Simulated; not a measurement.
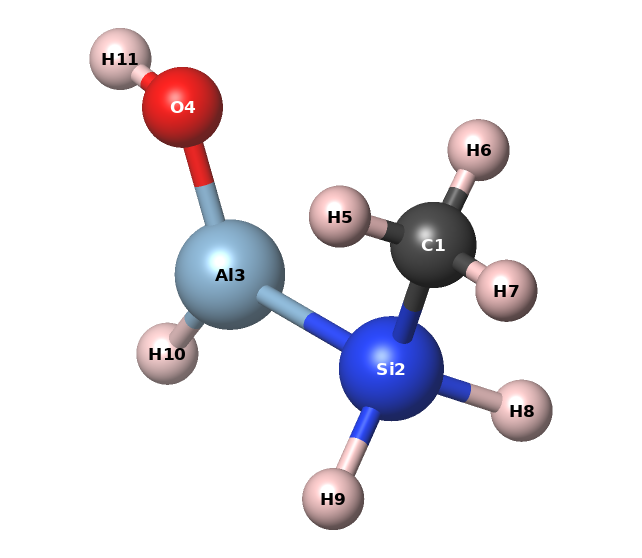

The atoms are numbered. The geometry was computed by an optimisation with PBE0-D4/def2-TZVP.

Give these bond angles: Si2–C1–H5, Si2–C1–H6, Si2–C1–H7, C1–Si2–Al3, C1–Si2–H8, C1–Si2–H9, Al3–Si2–H8, Al3–Si2–H9, Si2–Al3–O4, Si2–Al3–H10, O4–Al3–H10, Al3–O4–H11.

| angle | degrees |
| --- | --- |
| Si2–C1–H5 | 110.6 |
| Si2–C1–H6 | 110.6 |
| Si2–C1–H7 | 111.0 |
| C1–Si2–Al3 | 113.6 |
| C1–Si2–H8 | 109.6 |
| C1–Si2–H9 | 109.6 |
| Al3–Si2–H8 | 109.0 |
| Al3–Si2–H9 | 109.3 |
| Si2–Al3–O4 | 115.2 |
| Si2–Al3–H10 | 126.6 |
| O4–Al3–H10 | 118.2 |
| Al3–O4–H11 | 123.1 |

The PBE0-D4/def2-TZVP relaxation behind this (11 atoms in its input) took 29 s (wall time) on 2 threads of Intel Xeon Platinum 8488C. The host was shared, and the program was a development build.
